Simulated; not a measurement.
# CdS: one candidate of a structure search

Where does this trial cell of CdS go when cell and atoms are let free?

Computed with an electronic-structure code (DFT PBE, scalar-relativistic, plane waves, PAW, unless a step's input says otherwise).

**1. The starting structure**

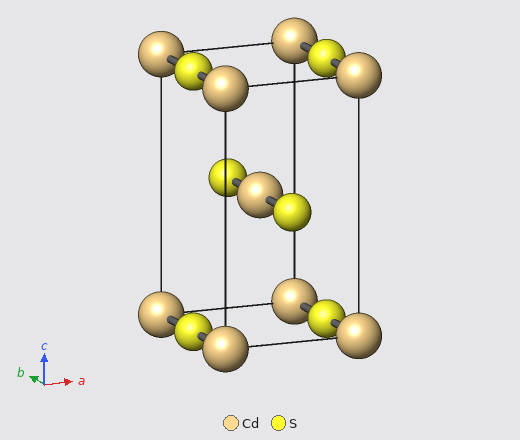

The starting structure, seen slightly off an axis (cadmium orange, sulfur yellow). Atoms on the faces are drawn again on the opposite ones. The cell drawn here is the conventional one.

Structure file:

```
Cd S
1.0
    -1.84965    2.07642    3.41409
     1.84965   -2.07642    3.41409
     1.84965    2.07642   -3.41409
Cd S
1 1
Cartesian
  0.0000 0.0000 0.0000
  0.0000 2.0764 0.0000
```

Recipe of the guess: random cell by space group and Wyckoff sites (Immm, No. 71). Lengths come from tabulated atomic sizes and are only a guess.

**2. A first look at the guess**

File input.yaml:

```yaml
crystal:
  lattice:
    - [-1.84964694, 2.0764155, 3.4140901]
    - [1.84964694, -2.0764155, 3.4140901]
    - [1.84964694, 2.0764155, -3.4140901]
  atoms:
    - { symbol: Cd, position: [0.0, 0.0, 0.0] }
    - { symbol: S, position: [0.5, 0.0, 0.5] }
basis:
  ecutwfc: 420
kpoints:
  mp_grid: { grid: [6, 6, 6] }
hamiltonian:
  xc: pbe
scf:
  occupations: { method: gaussian, width: 0.1 }
  lower_state_search: "off"
output:
  forces: true
  stress: true
  eigenvalues: true
```

Started as:

```bash
$ dft run input.yaml --threads 1 --pin off --max-ram 2560MiB --backend cpu --events-out ev --progress --plain --runs-dir out
```

What it wrote, cut to the lines that bear on the results:

```text
Warning: RAYON_NUM_THREADS=1 ignored (pool sized by the plan → 1); use --threads N
[...]
Pseudopotentials: kind: paw
Pseudopotential: Cd, paw, valence charge 20, recommended cutoff 420 eV (normal), Cd.paw
Pseudopotential: S, paw, valence charge 6, recommended cutoff 420 eV (normal), S.paw
Functional definition: PBE
[...]
Crystal: 2 atoms, lattice volume = 52.449 Å³
Basis set: ecut = 420 eV, 1035 PW (Γ), exchange–correlation on 60×60×60 points (8 copies of the dense FFT grid, shifted against one another)
Bands: 17, of which v1, the nominal top of the filled ones, is band 13 counted from 1 (12 counted from 0)
Symmetry: 8 space group operations
Space group: Immm (ITA 71), of the structure as read, at distance tolerance 3.7e-5 Å
k-points: 46 of 216
[...]
SCF iter   1: F=—  HF=-9155.301242 eV  |F-HF|=—  |Δ(HF+E_count)|=         —  Δρ=4.17e-3  dr2=1.49e-2  ethr=1.77e-3  ⟨swp⟩=5.2  Hψ=4028  notcnv=0
[...]
SCF iter   6: F=-9155.297691 eV  HF=-9155.297691 eV  |F-HF|=1.64e-8  |Δ(HF+E_count)|=   4.10e-7  Δρ=5.26e-6  dr2=1.02e-8  ethr=3.85e-10  ⟨swp⟩=6.5  Hψ=3548  notcnv=0
[...]
SCF converged after 6 iterations
Free energy (F): -9155.297691 eV
[...]
E sigma→0 (E₀):  -9155.297691 eV
Entropy (-TS):   -0.000000 eV (-0.000 meV/atom)
Fermi energy:    7.358043 eV
[...]
--- Forces (eV/Å), atoms counted from 1 ---
  atom   1  Cd    -0.00000000     0.00000000    -0.00000000
  atom   2  S      0.00000000     0.00000000    -0.00000000
[...]
--- Stress (GPa, compression-positive) ---
        4.759367       0.000000       0.000000
        0.000000      58.386272      -0.000000
        0.000000      -0.000000      -1.463732
  P = ⅓ Tr σ = 20.5606 GPa (205.606 kbar)
--- Band table (eV; the first three rows and the last of 46) ---
  k-point 0: bands = ["-96.2054", "-57.4489", "-57.2153", "-57.1855", "-7.6217", "-2.3476", "-2.2855", "-1.9879", "-1.8629", "-1.3788", "3.2157", "5.3766", "5.9237", "7.6498", "13.9919", "14.4174", "15.3315"]
[...]
```

It took 1.5 s on 1 thread of Intel Xeon Platinum 8488C (Sapphire Rapids), shared host; peak memory 0.37 GiB.

From the probe: pressure 20.6 GPa, largest force 0.00 eV/Å, gap on this mesh 0.61 eV. A guess like this is first relaxed loosely on the coarse mesh.

**3. Coarse relaxation**

Edit input.yaml of step 2 so:

```diff
@@ -21 +21,6 @@
   eigenvalues: true
+relax:
+  adjacent_minimum: "off"
+  f_tol: 0.04
+  max_steps: 70
+  cell: { stress_tol: 0.4 }
```

Started as:

```bash
$ dft run input.yaml --threads 1 --pin off --max-ram 2560MiB --backend cpu --events-out ev --progress --plain --runs-dir out
```

What it wrote:

```text
Warning: RAYON_NUM_THREADS=1 ignored (pool sized by the plan → 1); use --threads N
Engine: dft, x86_64-unknown-linux-gnu
[... 4 set-up lines as earlier in the session ...]
  parameter kappa = 0.804
  parameter beta = 0.06672455060314922
  exchange = pbe_x(kappa = kappa, mu = beta*pi^2/3)
  correlation = pbe_c(beta = beta)
Crystal: 2 atoms, lattice volume = 52.449 Å³
Basis set: ecut = 420 eV, 1035 PW (Γ), exchange–correlation on 60×60×60 points (8 copies of the dense FFT grid, shifted against one another)
Bands: 17, of which v1, the nominal top of the filled ones, is band 13 counted from 1 (12 counted from 0)
[... 2 set-up lines as earlier in the session ...]
k-points: 46 of 216
Non-local potential: Cd, projectors of the file, l = 0: 3, l = 1: 2, l = 2: 2, l = 3: 1
Non-local potential: S, projectors of the file, l = 0: 2, l = 1: 2, l = 2: 2
PAW form: soft (Blöchl's): semilocal exchange-correlation on the pseudo side does not see the compensation charge
PAW one-centre angular grid: Cd, 590 points (default); XC on 64 Gauss nodes
PAW one-centre angular grid: S, 110 points (default); XC on 64 Gauss nodes
Initial density: superposition of atomic densities (neutral atoms: chi_scale 0, normalization atom), corrected by the library's trained network
Initial wavefunctions: pseudopotential atomic-orbital guess
Functional: x = pbe(κ = 0.804, μ = 0.2195149727645171), c = pbe(β = 0.06672455060314922)
SCF iter   1: F=—  HF=-9155.301242 eV  |F-HF|=—  |Δ(HF+E_count)|=         —  Δρ=4.17e-3  dr2=1.49e-2  ethr=1.77e-3  ⟨swp⟩=5.2  Hψ=4028  notcnv=0
preconditioner: auto → none  [insulator: Δε(μ)=0.536 eV  Ē_g=13.087 eV  σ=0.100 eV  W_gap=1.00  n_scr=14 (ndim 8)  ℏωp=21.8 eV  f_vac=0.066  D(μ)=0.00/eV (n_scr^D=0)  ε∞_Penn≈3.8]
SCF iter   2: F=—  HF=-9155.297724 eV  |F-HF|=—  |Δ(HF+E_count)|=   3.52e-3  Δρ=1.77e-3  dr2=1.50e-3  ethr=5.75e-5  ⟨swp⟩=2.2  Hψ=1693  notcnv=0
SCF iter   3: F=—  HF=-9155.297454 eV  |F-HF|=—  |Δ(HF+E_count)|=   2.70e-4  Δρ=4.33e-4  dr2=4.62e-5  ethr=5.77e-6  ⟨swp⟩=2.0  Hψ=1164  notcnv=0
SCF iter   4: F=—  HF=-9155.297667 eV  |F-HF|=—  |Δ(HF+E_count)|=   2.12e-4  Δρ=1.61e-4  dr2=8.69e-6  ethr=1.78e-7  ⟨swp⟩=2.0  Hψ=1186  notcnv=0
SCF iter   5: F=—  HF=-9155.297691 eV  |F-HF|=—  |Δ(HF+E_count)|=   2.42e-5  Δρ=2.04e-5  dr2=1.66e-7  ethr=3.34e-8  ⟨swp⟩=2.0  Hψ=1194  notcnv=0
SCF iter   6: F=-9155.297691 eV  HF=-9155.297691 eV  |F-HF|=1.64e-8  |Δ(HF+E_count)|=   4.10e-7  Δρ=5.26e-6  dr2=1.02e-8  ethr=3.85e-10  ⟨swp⟩=6.5  Hψ=3548  notcnv=0
SCF 1 converged in 6 iterations: F = -9155.297691 eV  dr2 = 1.02e-8
relax step   1: F+E_penalty+E_count = -9155.29769121 eV  Δ(F+E_penalty+E_count) = +0.000e0 eV  max|allowed force component| = 1.849e-31 eV/Å  Δτ_max = 0.0000 Å  P = +20.561 GPa  Ω = 52.449 Å³  (6 SCF iters, dr2 threshold 1.00e-7 eV, accepted)
Crystal: 2 atoms, lattice volume = 55.268 Å³
Basis set: ecut = 420 eV, 1107 PW (Γ), exchange–correlation on 60×60×60 points (8 copies of the dense FFT grid, shifted against one another)
Initial density: handed on by an earlier stage of this run
Initial wavefunctions: those handed on with the density
iter 1 solved again at ethr=1.18e-4 eV; its pass at ethr=3.10e-3 eV (dr2=3.08e-2 eV) is discarded
SCF iter   1: F=—  HF=-9155.983575 eV  |F-HF|=—  |Δ(HF+E_count)|=         —  Δρ=6.83e-3  dr2=3.11e-2  ethr=1.18e-4  ⟨swp⟩=1.0  Hψ=4877  notcnv=0
preconditioner: auto → none  [insulator: Δε(μ)=0.309 eV  Ē_g=12.599 eV  σ=0.100 eV  W_gap=0.51  n_scr=14 (ndim 8)  ℏωp=21.2 eV  f_vac=0.058  D(μ)=0.31/eV (n_scr^D=0)  ε∞_Penn≈3.8]
SCF iter   2: F=—  HF=-9155.975452 eV  |F-HF|=—  |Δ(HF+E_count)|=   8.12e-3  Δρ=2.72e-3  dr2=4.69e-3  ethr=1.18e-4  ⟨swp⟩=2.0  Hψ=1374  notcnv=0
SCF iter   3: F=—  HF=-9155.973989 eV  |F-HF|=—  |Δ(HF+E_count)|=   1.46e-3  Δρ=1.10e-3  dr2=4.12e-4  ethr=1.80e-5  ⟨swp⟩=2.5  Hψ=1426  notcnv=0
SCF iter   4: F=—  HF=-9155.973897 eV  |F-HF|=—  |Δ(HF+E_count)|=   9.19e-5  Δρ=2.08e-4  dr2=1.58e-5  ethr=1.58e-6  ⟨swp⟩=2.6  Hψ=1187  notcnv=0
SCF iter   5: F=—  HF=-9155.973886 eV  |F-HF|=—  |Δ(HF+E_count)|=   1.08e-5  Δρ=6.05e-5  dr2=1.24e-6  ethr=6.06e-8  ⟨swp⟩=2.0  Hψ=1254  notcnv=0
SCF iter   6: F=-9155.973886 eV  HF=-9155.973886 eV  |F-HF|=5.99e-9  |Δ(HF+E_count)|=   5.15e-7  Δρ=7.64e-6  dr2=2.84e-8  ethr=7.69e-10  ⟨swp⟩=7.0  Hψ=3713  notcnv=0
SCF 2 converged in 6 iterations: F = -9155.973886 eV  dr2 = 2.84e-8
relax step   2: F+E_penalty+E_count = -9155.97388649 eV  Δ(F+E_penalty+E_count) = -6.762e-1 eV  max|allowed force component| = 6.163e-33 eV/Å  Δτ_max = 0.0000 Å  P = +9.551 GPa  Ω = 55.268 Å³  energy of the carried Pulay correction = -7.675e-4 eV  (6 SCF iters, dr2 threshold 2.00e-7 eV, accepted)
Crystal: 2 atoms, lattice volume = 57.190 Å³
Basis set: ecut = 420 eV, 1115 PW (Γ), exchange–correlation on 60×60×60 points (8 copies of the dense FFT grid, shifted against one another)
iter 1 solved again at ethr=6.64e-5 eV; its pass at ethr=3.10e-3 eV (dr2=1.73e-2 eV) is discarded
SCF iter   1: F=—  HF=-9156.338828 eV  |F-HF|=—  |Δ(HF+E_count)|=         —  Δρ=5.05e-3  dr2=1.73e-2  ethr=6.64e-5  ⟨swp⟩=1.1  Hψ=5384  notcnv=0
preconditioner: auto → none  [insulator: Δε(μ)=0.321 eV  Ē_g=12.224 eV  σ=0.100 eV  W_gap=0.68  n_scr=14 (ndim 8)  ℏωp=20.8 eV  f_vac=0.050  D(μ)=0.35/eV (n_scr^D=0)  ε∞_Penn≈3.9]
SCF iter   2: F=—  HF=-9156.335267 eV  |F-HF|=—  |Δ(HF+E_count)|=   3.56e-3  Δρ=2.07e-3  dr2=2.95e-3  ethr=6.64e-5  ⟨swp⟩=2.0  Hψ=1266  notcnv=0
SCF iter   3: F=—  HF=-9156.334566 eV  |F-HF|=—  |Δ(HF+E_count)|=   7.00e-4  Δρ=9.22e-4  dr2=3.40e-4  ethr=1.13e-5  ⟨swp⟩=2.4  Hψ=1392  notcnv=0
SCF iter   4: F=—  HF=-9156.334619 eV  |F-HF|=—  |Δ(HF+E_count)|=   5.29e-5  Δρ=2.02e-4  dr2=1.70e-5  ethr=1.31e-6  ⟨swp⟩=2.0  Hψ=1182  notcnv=0
SCF iter   5: F=—  HF=-9156.334608 eV  |F-HF|=—  |Δ(HF+E_count)|=   1.14e-5  Δρ=6.55e-5  dr2=1.77e-6  ethr=6.53e-8  ⟨swp⟩=2.0  Hψ=1180  notcnv=0
SCF iter   6: F=-9156.334608 eV  HF=-9156.334608 eV  |F-HF|=1.30e-8  |Δ(HF+E_count)|=   7.47e-8  Δρ=6.82e-6  dr2=1.58e-8  ethr=7.69e-10  ⟨swp⟩=6.7  Hψ=3854  notcnv=0
SCF 3 converged in 6 iterations: F = -9156.334608 eV  dr2 = 1.58e-8
relax step   3: F+E_penalty+E_count = -9156.33460780 eV  Δ(F+E_penalty+E_count) = -3.607e-1 eV  max|allowed force component| = 6.687e-31 eV/Å  Δτ_max = 0.0000 Å  P = +3.069 GPa  Ω = 57.190 Å³  energy of the carried Pulay correction = -1.313e-3 eV  (6 SCF iters, dr2 threshold 2.00e-7 eV, accepted)
[... from here on, the SCF cycles and remarks between the steps are left out ...]
relax step   4: F+E_penalty+E_count = -9156.49643197 eV  Δ(F+E_penalty+E_count) = -1.618e-1 eV  max|allowed force component| = 9.861e-32 eV/Å  Δτ_max = 0.0000 Å  P = +0.478 GPa  Ω = 56.318 Å³  energy of the carried Pulay correction = -1.248e-3 eV  (6 SCF iters, dr2 threshold 2.00e-7 eV, accepted)
relax step   5: F+E_penalty+E_count = -9156.63709211 eV  Δ(F+E_penalty+E_count) = -1.407e-1 eV  max|allowed force component| = 4.930e-32 eV/Å  Δτ_max = 0.0000 Å  P = -0.775 GPa  Ω = 54.444 Å³  energy of the carried Pulay correction = -9.412e-4 eV  (5 SCF iters, dr2 threshold 2.00e-7 eV, accepted)
relax step   6: F+E_penalty+E_count = -9156.79229664 eV  Δ(F+E_penalty+E_count) = -1.552e-1 eV  max|allowed force component| = 3.254e-30 eV/Å  Δτ_max = 0.0000 Å  P = -1.765 GPa  Ω = 52.402 Å³  energy of the carried Pulay correction = -5.787e-4 eV  (5 SCF iters, dr2 threshold 2.00e-7 eV, accepted)
relax step   7: F+E_penalty+E_count = -9156.95891904 eV  Δ(F+E_penalty+E_count) = -1.666e-1 eV  max|allowed force component| = 3.081e-33 eV/Å  Δτ_max = 0.0000 Å  P = -1.826 GPa  Ω = 49.659 Å³  energy of the carried Pulay correction = -1.789e-5 eV  (6 SCF iters, dr2 threshold 2.00e-7 eV, accepted)
relax step   8: F+E_penalty+E_count = -9157.13606470 eV  Δ(F+E_penalty+E_count) = -1.771e-1 eV  max|allowed force component| = 0.000e0 eV/Å  Δτ_max = 0.0000 Å  P = -1.388 GPa  Ω = 46.851 Å³  energy of the carried Pulay correction = +5.953e-4 eV  (6 SCF iters, dr2 threshold 2.00e-7 eV, accepted)
relax step   9: F+E_penalty+E_count = -9157.30237057 eV  Δ(F+E_penalty+E_count) = -1.663e-1 eV  max|allowed force component| = 4.536e-30 eV/Å  Δτ_max = 0.0000 Å  P = -0.277 GPa  Ω = 44.066 Å³  energy of the carried Pulay correction = +1.241e-3 eV  (6 SCF iters, dr2 threshold 2.00e-7 eV, accepted)
relax step  10: F+E_penalty+E_count = -9157.44516386 eV  Δ(F+E_penalty+E_count) = -1.428e-1 eV  max|allowed force component| = 4.240e-30 eV/Å  Δτ_max = 0.0000 Å  P = +0.478 GPa  Ω = 41.530 Å³  energy of the carried Pulay correction = +1.784e-3 eV  (5 SCF iters, dr2 threshold 2.00e-7 eV, accepted)
relax step  11: F+E_penalty+E_count = -9157.45860998 eV  Δ(F+E_penalty+E_count) = -1.345e-2 eV  max|allowed force component| = 1.972e-31 eV/Å  Δτ_max = 0.0000 Å  P = +2.145 GPa  Ω = 39.455 Å³  energy of the carried Pulay correction = +2.231e-3 eV  (6 SCF iters, dr2 threshold 2.00e-7 eV, accepted)
relax step  12: F+E_penalty+E_count = -9157.47295077 eV  Δ(F+E_penalty+E_count) = -1.434e-2 eV  max|allowed force component| = 3.032e-29 eV/Å  Δτ_max = 0.0000 Å  P = -0.977 GPa  Ω = 41.167 Å³  energy of the carried Pulay correction = +1.748e-3 eV  (6 SCF iters, dr2 threshold 2.00e-7 eV, accepted)
relax step  13: F+E_penalty+E_count = -9157.47438224 eV  Δ(F+E_penalty+E_count) = -1.431e-3 eV  max|allowed force component| = 1.972e-31 eV/Å  Δτ_max = 0.0000 Å  P = +0.020 GPa  Ω = 40.708 Å³  energy of the carried Pulay correction = +1.888e-3 eV  (4 SCF iters, dr2 threshold 2.00e-7 eV, accepted)
relax step  14: F+E_penalty+E_count = -9157.52534624 eV  Δ(F+E_penalty+E_count) = -5.096e-2 eV  max|allowed force component| = 1.972e-31 eV/Å  Δτ_max = 0.0000 Å  P = +1.935 GPa  Ω = 40.708 Å³  stress off target by 5.11e0 GPa  SCF on the basis re-selected at this cell (its energy is not comparable with the rows above)  (6 SCF iters)
relax step  15: F+E_penalty+E_count = -9157.54618602 eV  Δ(F+E_penalty+E_count) = -2.084e-2 eV  max|allowed force component| = 2.924e-29 eV/Å  Δτ_max = 0.0000 Å  P = +1.030 GPa  Ω = 40.981 Å³  energy of the carried Pulay correction = -8.423e-5 eV  (6 SCF iters, dr2 threshold 2.00e-7 eV, accepted)
relax step  16: F+E_penalty+E_count = -9157.55207818 eV  Δ(F+E_penalty+E_count) = -5.892e-3 eV  max|allowed force component| = 1.972e-31 eV/Å  Δτ_max = 0.0000 Å  P = +0.049 GPa  Ω = 41.470 Å³  energy of the carried Pulay correction = -2.249e-4 eV  (6 SCF iters, dr2 threshold 2.00e-7 eV, accepted)
iter 1 solved again at ethr=3.55e-8 eV; its pass at ethr=3.10e-3 eV (dr2=9.24e-6 eV) is discarded
SCF iter   1: F=—  HF=-9157.552215 eV  |F-HF|=—  |Δ(HF+E_count)|=         —  Δρ=8.05e-5  dr2=4.51e-7  ethr=3.55e-8  ⟨swp⟩=3.0  Hψ=5821  notcnv=0
preconditioner: auto → none  [insulator: Δε(μ)=0.241 eV  Ē_g=12.436 eV  σ=0.100 eV  W_gap=0.90  n_scr=14 (ndim 8)  ℏωp=24.5 eV  f_vac=0.004  D(μ)=0.10/eV (n_scr^D=0)  ε∞_Penn≈4.9]
SCF iter   2: F=—  HF=-9157.552228 eV  |F-HF|=—  |Δ(HF+E_count)|=   1.36e-5  Δρ=3.77e-5  dr2=9.68e-8  ethr=1.74e-9  ⟨swp⟩=2.8  Hψ=1434  notcnv=0
SCF iter   3: F=—  HF=-9157.552229 eV  |F-HF|=—  |Δ(HF+E_count)|=   1.93e-7  Δρ=8.21e-6  dr2=1.35e-8  ethr=3.72e-10  ⟨swp⟩=2.6  Hψ=1424  notcnv=0
iter 4 did not close the SCF: its close was put off for the readings that it lacked (scf_convergence_deferred on its scf_iter line)
SCF iter   4: F=-9157.552229 eV  HF=-9157.552229 eV  |F-HF|=6.51e-10  |Δ(HF+E_count)|=  7.35e-10  Δρ=1.62e-6  dr2=2.50e-10  ethr=5.18e-11  ⟨swp⟩=2.0  Hψ=1214  notcnv=0
iter 5 did not close the SCF: its close was put off for the readings that it lacked (scf_convergence_deferred on its scf_iter line)
SCF iter   5: F=-9157.552229 eV  HF=-9157.552229 eV  |F-HF|=5.46e-12  |Δ(HF+E_count)|=  6.89e-10  Δρ=1.07e-7  dr2=2.60e-12  ethr=1.00e-12  ⟨swp⟩=2.3  Hψ=1235  notcnv=0
SCF iter   6: F=-9157.552229 eV  HF=-9157.552229 eV  |F-HF|=1.82e-12  |Δ(HF+E_count)|=  1.82e-12  Δρ=1.89e-8  dr2=6.79e-14  ethr=1.00e-12  ⟨swp⟩=2.0  Hψ=1858  notcnv=0
SCF 17 converged in 6 iterations: F = -9157.552229 eV  dr2 = 6.79e-14
relax step  17: F+E_penalty+E_count = -9157.55222859 eV  Δ(F+E_penalty+E_count) = -1.504e-4 eV  max|allowed force component| = 2.465e-31 eV/Å  Δτ_max = 0.0000 Å  P = +0.045 GPa  Ω = 41.470 Å³  stress off target by 1.87e-1 GPa  SCF on the basis re-selected at this cell (its energy is not comparable with the rows above)  (6 SCF iters)
basis re-selected at this cell: Δ(F+E_penalty+E_count) = -1.504e-4 eV, ΔP = -0.004 GPa vs the last step (what re-selecting the basis moved, of the pressure what is left beyond the Pulay correction that the steps carried, after the strain that the cell walked since its last selection, with what the two solves' SCF thresholds leave and, on support functions, any second-order correction that the steps lacked; it is no measure of the basis error at this ecutwfc). This SCF's stress stands 1.87e-1 GPa from its target on what of the cell is left free (relax.cell.stress_tol is 4.00e-1 GPa) and its largest allowed force component is 2.47e-31 eV/Å (relax.f_tol is 4.00e-2 eV/Å): within both
SCF converged after 6 iterations
Free energy (F): -9157.552229 eV
Harris-Foulkes:  -9157.552229 eV  (|F-HF|=1.82e-12)
Internal energy: -9157.551709 eV  (E = F + TS)
E sigma→0 (E₀):  -9157.551969 eV
Entropy (-TS):   -0.000520 eV (-0.260 meV/atom)
Fermi energy:    9.631492 eV
--- Per-component energies (eV) ---
  E_band       = -444.542058
  E_kinetic    = 611.137947
  E_local      = -3559.737320  (includes V_loc(G=0)·N_el)
  E_nonlocal   = 63.097636
  E_hartree    = 1648.195944
  E_xc         = -273.436567
  E_vxc        = -308.547990  (∫ρ·V_xc dr)
  E_paw        = -4684.695916  (= ΣΔE_a)
  E_vpaw       = -546.884223  (= ΣTr[D̂ρ^β])
  E_aug_tail   = 0.000016  (compensation charges beyond the density's cutoff)
  E_ewald      = -2962.113449
  E_smearing   = -0.000520  (= −TS)
  E_closure    = -0.000000  (closes the sum)
  Σ components = -9157.552229   (vs F -9157.552229, Δ=0.00e0)
--- Forces (eV/Å), atoms counted from 1 ---
  atom   1  Cd     0.00000000     0.00000000    -0.00000000
  atom   2  S      0.00000000     0.00000000     0.00000000
  max |Σ_I F_I| component: 2.96e-31 eV/Å
--- Stress (GPa, compression-positive) ---
       -0.029148       0.000000       0.000000
        0.000000       0.186843       0.000000
        0.000000       0.000000      -0.021615
  P = ⅓ Tr σ = 0.0454 GPa (0.454 kbar)
--- Band table (eV; the first three rows and the last of 46) ---
  k-point 0: bands = ["-92.0786", "-53.1532", "-53.1532", "-53.1527", "-3.2181", "1.8928", "1.8929", "1.8941", "1.8948", "1.8970", "8.7429", "8.7607", "8.7615", "10.3491", "18.6517", "18.6533", "18.6690"]
  k-point 1: bands = ["-92.0786", "-53.1535", "-53.1533", "-53.1528", "-2.9907", "1.8169", "1.8183", "1.8681", "1.9419", "1.9434", "7.0965", "8.9169", "8.9234", "11.9825", "16.9731", "17.8750", "17.9149"]
  k-point 2: bands = ["-92.0785", "-53.1542", "-53.1534", "-53.1530", "-2.4521", "1.6695", "1.6728", "1.7640", "2.0412", "2.0415", "5.3728", "9.2768", "9.2840", "13.0827", "16.0450", "16.0808", "16.1211"]
  k-point 45: bands = ["-92.0785", "-53.1541", "-53.1538", "-53.1538", "-2.3406", "1.7451", "2.0018", "2.1553", "2.1554", "2.8181", "5.3397", "7.3913", "7.3925", "9.7333", "15.5185", "19.2443", "20.6213"]
--- Relaxed structure (15 steps of the walk, 15 accepted, 2 SCFs on fresh bases) ---
  F+E_penalty+E_count = -9157.55222859 eV   max|allowed force component| = 2.465e-31 eV/Å   (the final SCF, on the basis selected at the relaxed cell)
  cell:  # Å, volume = 41.4698 Å³
    - [-1.9447768943882968, 2.7414601022650027, 1.9445541460955769]
    - [1.9447768943882968, -2.7414601022650027, 1.9445541460955769]
    - [1.9447768943882968, 2.7414601022650027, -1.9445541460955769]
  atoms:
    - { symbol: Cd, position: [1.4218492567480137e-34, -2.3763006467699565e-35, -1.6594793214250093e-34] }
    - { symbol: S, position: [0.5000000000000001, -9.603209591673848e-34, 0.5000000000000001] }
```

Wall time 26 s (1 thread of Intel Xeon Platinum 8488C (Sapphire Rapids), shared host); peak memory 0.4 GiB.

The steps of the relaxation:

```csv
step,energy from step 1 (eV/cell),largest force component (eV/Å),pressure (GPa),volume (Å³)
1,0.0000,0.0000,20.56,52.45
2,-0.6762,0.0000,9.55,55.27
3,-1.0369,0.0000,3.07,57.19
4,-1.1987,0.0000,0.48,56.32
5,-1.3394,0.0000,-0.78,54.44
6,-1.4946,0.0000,-1.77,52.40
7,-1.6612,0.0000,-1.83,49.66
8,-1.8384,0.0000,-1.39,46.85
9,-2.0047,0.0000,-0.28,44.07
10,-2.1475,0.0000,0.48,41.53
11,-2.1609,0.0000,2.14,39.46
12,-2.1753,0.0000,-0.98,41.17
13,-2.1767,0.0000,0.02,40.71
14,-2.2277,0.0000,1.94,40.71
15,-2.2485,0.0000,1.03,40.98
16,-2.2544,0.0000,0.05,41.47
17,-2.2545,0.0000,0.05,41.47
```

Step 1 is the start. Steps 14, 17 each repeat the geometry before them on a plane-wave basis chosen anew, so the energy can jump there without any move.

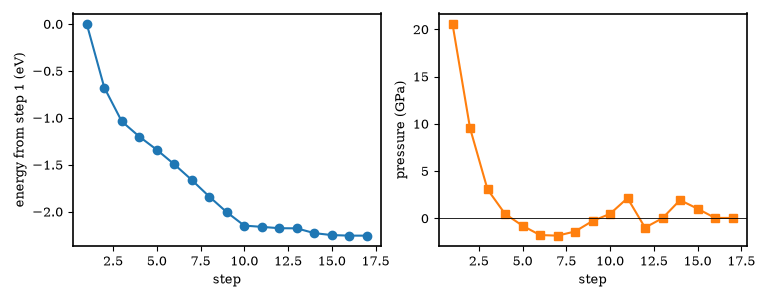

Energy and pressure along the relaxation.

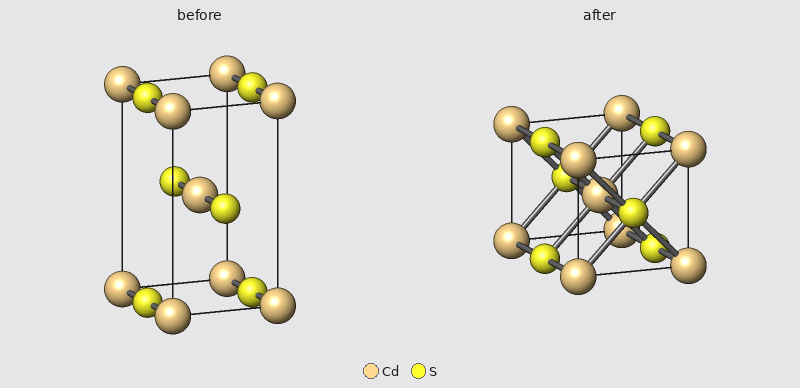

The structure before (left) and after (right) the relaxation, drawn at the same scale.

Lengths and angles in the start's conventional setting:

|  | before | after | change |
| --- | --- | --- | --- |
| a (Å) | 3.699 | 3.890 | +5.1 % |
| b (Å) | 4.153 | 5.483 | +32.0 % |
| c (Å) | 6.828 | 3.889 | -43.0 % |
| volume (Å³/atom) | 26.22 | 20.73 | -20.9 % |
| shortest distance (Å) | 2.076 | 2.741 | +32.0 % |
| space group (0.01 Å) | Immm | I4/mmm | changed |

[end of part 1 of 2]
